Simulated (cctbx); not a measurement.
# What bonding does to the structure factors of NiBi

NiBi, hexagonal, space group P6₃/mmc (No. 194); a = 4.192 Å and c = 5.220 Å. Static structure factors of the conventional cell, from a PBE density from GPAW (a 450 eV cutoff and 7 × 7 × 5 k-points), are set against those of free spherical atoms at the same places. The geometry is the one relaxed with PBE. The run is spin-polarised and started ferromagnetic. The right panel gives the relative changes of the structure factors for X-rays and for electrons, without the weakest reflections.

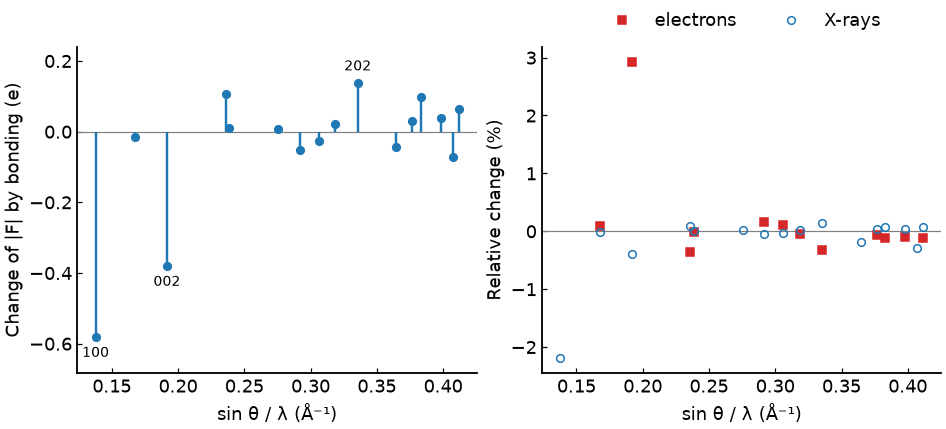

Among the reflections shown the largest change is on 100: |F| goes from 26.49 to 25.91 e, a change of −2.2 %. Past 0.28 Å⁻¹ no reflection shown changes by more than 0.14 e. Bonding rearranges the outer electrons, which are spread out and therefore scatter to small angles alone. Electrons feel the nuclei and the electrons together, and at low angles the two nearly cancel, so the same change of density weighs more: for electrons the structure factor of 002 changes by 2.9 %, for X-rays by −0.4 %.

| reflection | d (Å) | free atoms (e) | crystal (e) | change (e) |
| --- | --- | --- | --- | --- |
| 100 | 3.630 | 26.49 | 25.91 | −0.582 |
| 101 | 2.980 | 126.16 | 126.14 | −0.016 |
| 002 | 2.610 | 96.97 | 96.59 | −0.381 |
| 102 | 2.119 | 108.83 | 108.94 | 0.105 |
| 110 | 2.096 | 175.53 | 175.53 | 0.009 |
| 200 | 1.815 | 25.43 | 25.44 | 0.007 |
| 201 | 1.714 | 109.17 | 109.12 | −0.051 |
| 112 | 1.634 | 87.17 | 87.15 | −0.026 |

Values given without a source come from calculations.

Measured cost of this study's runs, whether or not they are used above (NiBi), on shared hosts:

| program | run | level | atoms | k-mesh | cutoff | hardware | wall time |
| --- | --- | --- | --- | --- | --- | --- | --- |
| GPAW | SCF and density | PBE, spin-polarised | 4 | 7×7×5 | 450 eV | 4 MPI ranks of Arm Neoverse N1 | 81 s |
| cctbx | structure factors | – | – | – | – | 1 thread of Arm Neoverse N1 | 0.52 s |

Each time is that of one step. Some steps read the files of earlier runs, which need not all be listed here.
